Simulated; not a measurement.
# Cl4Sn: the cost of one run

Computed with an electronic-structure code, Gaussian basis. Level: PBE0-D4/def2-TZVP structures, single points in def2-TZVPP, no counterpoise correction.

Levels: SPW92, PBE-D4, BLYP-D4, r2SCAN-D4, B97M-V, PBE0-D4, B3LYP-D4, r2SCAN0-D4, BHLYP-D4, CAM-B3LYP-D4, wB97X-V, wB97M-V, B2PLYP, PBE-QIDH, RPA on PBE, Hartree-Fock, MP2, CCSD, CCSD(T).

Cores are frozen in the correlated methods. Filled d shells of the heavier atoms are correlated. Core potentials replace the inner electrons past krypton, and spin-orbit coupling is left out. B3LYP uses VWN-RPA correlation. B2PLYP carries no dispersion term here.

88 further runs of the same task are left out: 88 set aside as unsound or not needed. Runs told in other sessions of the task aren't counted.

### 1 The system as given

The complex: 15 atoms, charge 0, spin multiplicity 1.

Atoms are counted from 1 here; the program's logs count them from 0.

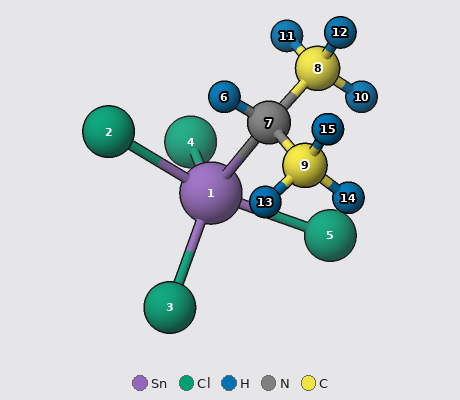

As it starts; tin purple, chlorine teal, hydrogen blue, nitrogen grey, carbon yellow; atoms are numbered from 1 in the order of the file.

Coordinates:

```
Sn   -0.32503   -0.90351    1.51752
Cl    1.90163   -1.80851    1.39908
Cl   -1.31839   -2.99165    1.38196
Cl    0.08084    0.21569    3.50374
Cl   -2.35380    0.26401    1.06883
H     1.36085   -0.30685   -0.38232
N     0.41775    0.08101   -0.37208
C     0.49143    1.54344   -0.26403
C    -0.30660   -0.36800   -1.56784
H    -0.51462    1.93945   -0.13517
H     1.09522    1.81416    0.60267
H     0.94048    1.96592   -1.16632
H    -0.27004   -1.45628   -1.62797
H    -1.34516   -0.04944   -1.49232
H     0.14535    0.06045   -2.46587
```

Its parts: SnCl₄ holds atoms 1, 2, 3, 4, 5; C₂H₇N holds atoms 6, 7, 8, 9, 10, 11, 12, 13, 14, 15. Each part counts its atoms afresh in its own runs.

### 2 Relaxing SnCl₄ alone

The input, relax-a/in.yaml:

```yaml
crystal:
  periodic: [false, false, false]
  atoms:
    - {symbol: Sn, position_ang: [-0.325029, -0.903511, 1.517524]}
    - {symbol: Cl, position_ang: [1.901630, -1.808510, 1.399082]}
    - {symbol: Cl, position_ang: [-1.318389, -2.991652, 1.381958]}
    - {symbol: Cl, position_ang: [0.080837, 0.215695, 3.503745]}
    - {symbol: Cl, position_ang: [-2.353803, 0.264006, 1.068832]}
basis:
  gaussian: {orbitals: def2-TZVP}
hamiltonian: {xc: pbe0, dispersion: d4}
relax: {f_tol: 0.005, max_steps: 200}
```

The run is started by

```
$ dft run in.yaml --threads 4 --pin off --events-out ev --progress --plain --max-ram 66560MiB --backend cuda --devices 0, --max-vram 37GiB
```

**Question.** How long does this run take on 1 × a share of an NVIDIA H100 with 4 threads of AMD EPYC 7R13, shared host?

About 15 s.
